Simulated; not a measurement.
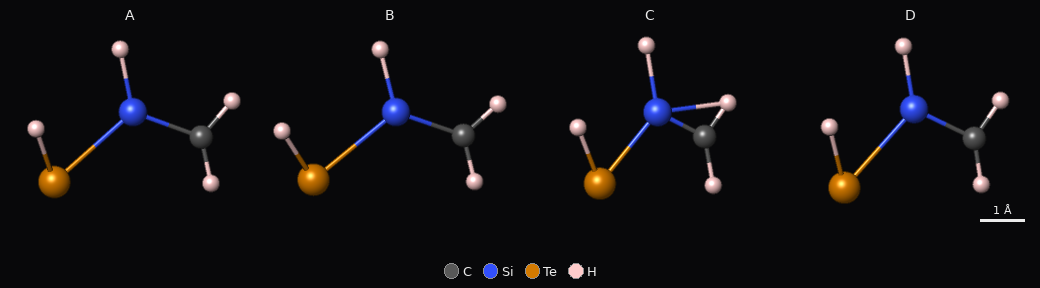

4 geometries from one relaxation of CH4SiTe, in shuffled order. Style: ball-and-stick. Shown at a tilt.

Theory: RKS PBE-D4/def2-SVP. Settings: force threshold 0.03 eV/Å; at most 250 steps.

Q: Put them in the order of the run, from the start to the converged end.

A: C, D, A, B. They are steps 0, 2, 4, 10, at +250.7 kcal/mol, +32.5 kcal/mol, +3.89 kcal/mol relative to the last. The energy falls by 250.7 kcal/mol in 8 accepted moves (10 points after the start). The largest force component goes from 40 to 0.022 eV/Å. The line search rejected the trial steps at points 6, 9 of the run, counted from 0. The largest move after the best rigid fit is that of an H atom, 0.93 Å. By element the largest moves are H 0.93 Å, Te 0.63 Å, C 0.46 Å, Si 0.04 Å. Near-neighbour distances that change, for instance: C–Te 2.713 → 3.713 Å, H–Si 1.715 → 2.475 Å, C–Si 1.273 → 1.721 Å, Si–Te 2.131 → 2.491 Å. Bond angles that change, for instance: Si–Te–H 67.5° → 90.2°, Si–C–H 99.4° → 120.9°, C–Si–Te 102.7° → 122.6°.

The run behind this (7 atoms in its input) took 8 s of wall time on 2 threads of Intel Xeon Platinum 8581C. Launch command: `dft run in.yaml --threads 2 --pin off --events-out ev --progress --plain --max-ram 4352MiB`. The host was shared, and the program was a development build.
